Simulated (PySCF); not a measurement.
Excited-state calculation of C2H4

The run: excited-state calculation of C2H4 (ethene). Method and program: TDDFT OPBE/IGLO-II, vertical, gas phase, core orbitals frozen in the response (PySCF 2.14.0).

The geometry comes from this level: GFN2-xTB. It belongs to a series of runs on one base structure; here: OPBE/IGLO-II; 3 states.

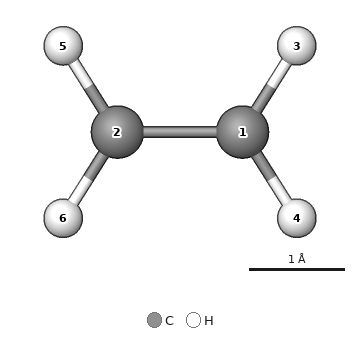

Fig. 1: The input geometry (ball-and-stick view, seen on its broad side; atoms are numbered from 1 in the order of the input). Bond lengths as drawn: C–C 1.32 Å and C–H 1.08 Å.

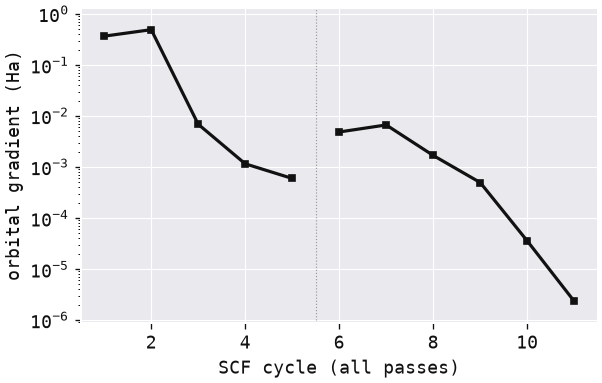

Fig. 2: Convergence of the self-consistent field: orbital gradient against the SCF cycle. The dotted line marks the change from a coarse to the final integration grid. The first 5 cycles use a coarse grid, the final grid takes over at cycle 6, and the field converges after 11 cycles in all.

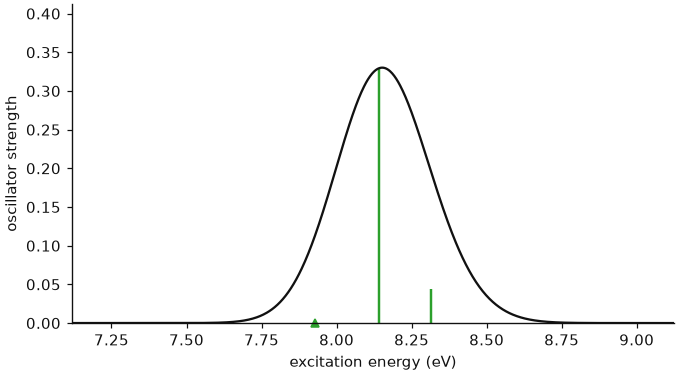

Fig. 3: Computed excitations as sticks (degenerate states added up, dark ones marked on the axis), with a Gaussian envelope of 0.35 eV full width at half maximum, scaled to the tallest. Of the 3 states the lowest lies at 7.93 eV (f = 0.000); the strongest line is at 8.14 eV, or 152 nm (f = 0.330).

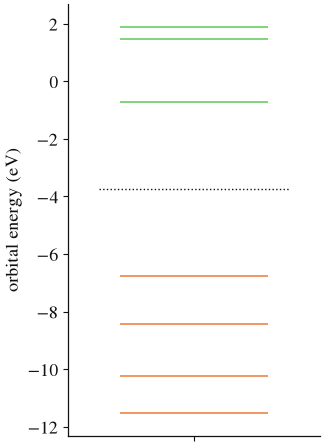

Fig. 4: Orbital energies near the frontier; the dotted line parts filled from empty levels, and levels within 0.02 eV of each other stand side by side. Highest filled −6.75 eV, lowest empty −0.73 eV, 6.02 eV apart.

The input and output of the run follow.

Input file
```
{"job": {"kind": "uv", "xc": "OPBE", "basis": "IGLO-II", "nstates": 3, "ntriplets": 0, "tda": false}, "charge": 0, "multiplicity": 1}
C      0.643762     0.132557    -0.048318
C     -0.642687    -0.132259     0.041249
H      1.017694     1.143123    -0.076982
H      1.385911    -0.647609    -0.097775
H     -1.384034     0.648524     0.090236
H     -1.017524    -1.142346     0.070015
```

The first line tells a small driver script what to run in PySCF; the rest is the geometry in Å.

Command:
```bash
OMP_NUM_THREADS=1 python <driver script> task.json out
```

Output
```
coarse grid: 4656 points
cycle   1  E = -78.5457225760  dE =  1.134e-02  |g| = 3.668e-01  |ddm| = 1.696e+00
cycle   2  E = -78.5177745563  dE =  2.795e-02  |g| = 4.913e-01  |ddm| = 6.553e-01
cycle   3  E = -78.5837913466  dE = -6.602e-02  |g| = 6.884e-03  |ddm| = 3.918e-01
cycle   4  E = -78.5838034740  dE = -1.213e-05  |g| = 1.155e-03  |ddm| = 1.016e-02
cycle   5  E = -78.5838038122  dE = -3.383e-07  |g| = 5.972e-04  |ddm| = 2.039e-03
final grid: 43904 points
cycle   6  E = -78.5727282488  dE = -1.293e-04  |g| = 4.859e-03  |ddm| = 1.981e-02
cycle   7  E = -78.5727223883  dE =  5.860e-06  |g| = 6.674e-03  |ddm| = 8.072e-03
cycle   8  E = -78.5727335839  dE = -1.120e-05  |g| = 1.686e-03  |ddm| = 5.004e-03
cycle   9  E = -78.5727343117  dE = -7.279e-07  |g| = 4.965e-04  |ddm| = 1.308e-03
cycle  10  E = -78.5727343790  dE = -6.726e-08  |g| = 3.574e-05  |ddm| = 3.283e-04
cycle  11  E = -78.5727343793  dE = -2.524e-10  |g| = 2.346e-06  |ddm| = 2.843e-05
converged SCF energy = -78.5727343793

Static polarisability (au): isotropic 22.399, principal 12.962 21.252 32.983

Singlet excitations
state   eV       nm        f      main configurations
  1   7.9293    156.4   0.00000   H-1->L 0.98
  2   8.1400    152.3   0.33013   H->L 0.95
  3   8.3136    149.1   0.04429   H->L+1 1.00
```

Key numbers

| quantity | value |
| --- | --- |
| outcome | converged |
| total energy | −78.572734 hartree |
| HOMO | −6.75 eV |
| LUMO | −0.73 eV |
| dipole moment | 0.00 D |
| mean polarisability | 22.40 a.u. |
| lowest excitation | 7.93 eV |
| hardware | 1 CPU thread, shared host |
| wall time | 1.1 s |
| peak memory | 0.3 GiB |

Remarks

Settings noted for this run: OPBE/IGLO-II; 3 states.

Hardware: one thread of AMD EPYC 9R14. The machine was shared with other jobs.
